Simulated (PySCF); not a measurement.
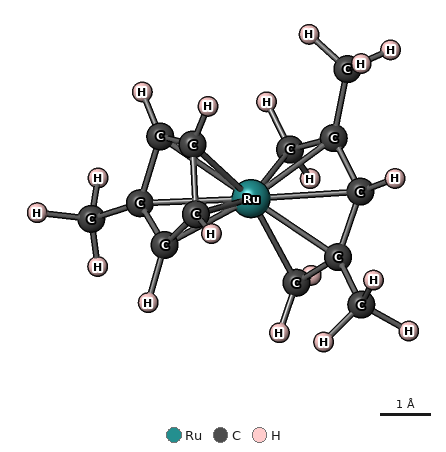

Starting structure of C13H18Ru. A ball-and-stick model, seen at a tilt.

The start comes from GFN2-xTB. Its atoms were then displaced at random by about 0.03 Å.

Theory: PBE0-D3(BJ)/def2-SVP geometry optimisation, gas phase in PySCF.

```xyz
32

Ru   -0.0265   -0.0326    0.1155
C    -1.0120    0.6965    1.9836
C    -2.2453    1.5667    2.2634
C    -0.8717   -0.7151    1.9729
C     0.3732   -1.1753    1.9478
C     1.1969    0.0030    1.9626
C     0.4019    1.1316    1.9669
H    -2.0080    2.5844    1.8527
H    -2.3151    1.6873    3.4283
H    -3.0995    1.1292    1.9071
H    -1.8628   -1.3677    2.1544
H     0.7324   -2.1765    2.0958
H     2.2012    0.0240    2.0286
H     0.6570    2.1682    2.1213
C    -1.5317   -0.7054   -1.3291
C    -0.2759   -1.3088   -1.5332
C    -0.2029   -2.8239   -1.5024
C     0.9029   -0.6213   -1.7841
C     1.1165    0.7252   -1.5551
C     2.4628    1.2911   -1.4932
C    -0.0315    1.6370   -1.3651
H    -2.3003   -1.3925   -1.0264
H    -0.4325   -3.2344   -2.5426
H     0.7682   -3.2034   -1.2355
H    -0.8871   -3.2792   -0.7714
H     1.7920   -1.1913   -1.9989
H     2.8094    1.5998   -2.4404
H     3.2721    0.5178   -1.1932
H     2.6253    2.0724   -0.8220
H     0.2909    2.6740   -1.0537
H    -1.8949    0.0148   -2.0751
H    -0.7492    1.6561   -2.1380
```

> Where does the relaxation end?

The atom that moves furthest after the best rigid fit is H10 (0.30 Å). Largest moves by element: H 0.30 Å, C 0.20 Å, Ru 0.03 Å. Among the contacts that change: C4–H11 1.200 → 1.090 Å, C4–C5 1.327 → 1.425 Å, Ru1–C21 2.232 → 2.137 Å, C6–H13 1.007 → 1.089 Å. Among the angles between lasting bonds that change: Ru1–C7–H14 131.8° → 123.1°, H8–C3–H10 115.9° → 107.6°, C2–C4–H11 117.3° → 125.1°. After 11 geometry steps the energy has fallen by 182.1 kJ/mol.

The structure at the end:

```xyz
32

Ru   -0.0272   -0.0008    0.1191
C    -0.9504    0.6711    1.9563
C    -2.1582    1.5378    2.0887
C    -0.9169   -0.7655    1.9575
C     0.4396   -1.2018    1.9543
C     1.2700   -0.0456    1.9433
C     0.4226    1.1008    1.9406
H    -1.9992    2.5095    1.6004
H    -2.4028    1.7245    3.1481
H    -3.0320    1.0671    1.6168
H    -1.7941   -1.4123    1.9678
H     0.7799   -2.2365    1.9492
H     2.3591   -0.0369    1.9359
H     0.7539    2.1392    1.9424
C    -1.5388   -0.6495   -1.2470
C    -0.3147   -1.3410   -1.5273
C    -0.2388   -2.8416   -1.4427
C     0.8964   -0.6139   -1.7521
C     1.0848    0.7870   -1.5328
C     2.4932    1.3107   -1.4515
C    -0.0335    1.6387   -1.2515
H    -2.3460   -1.2845   -0.8626
H    -0.5113   -3.2931   -2.4115
H     0.7680   -3.1925   -1.1722
H    -0.9504   -3.2213   -0.6952
H     1.8073   -1.2129   -1.8558
H     2.7976    1.7406   -2.4206
H     3.2143    0.5247   -1.1830
H     2.5617    2.1139   -0.7035
H     0.2327    2.6314   -0.8687
H    -1.9016    0.1464   -1.8989
H    -0.9094    1.6580   -1.9017
```

The end point in the same view:

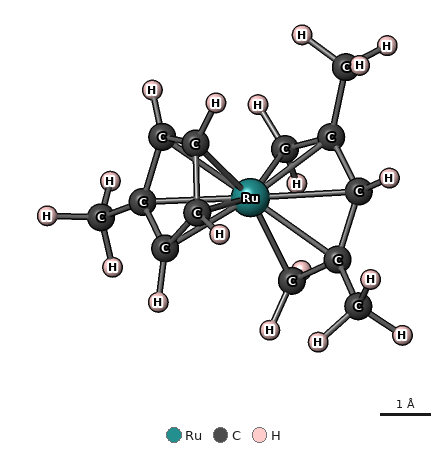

The PBE0-D3(BJ)/def2-SVP geometry optimisation behind this (32 atoms in its input) took 6.3 min of wall time on 2 threads of AMD EPYC 9R45, with a peak memory of 2.9 GiB. The host was shared, so the time is rough.
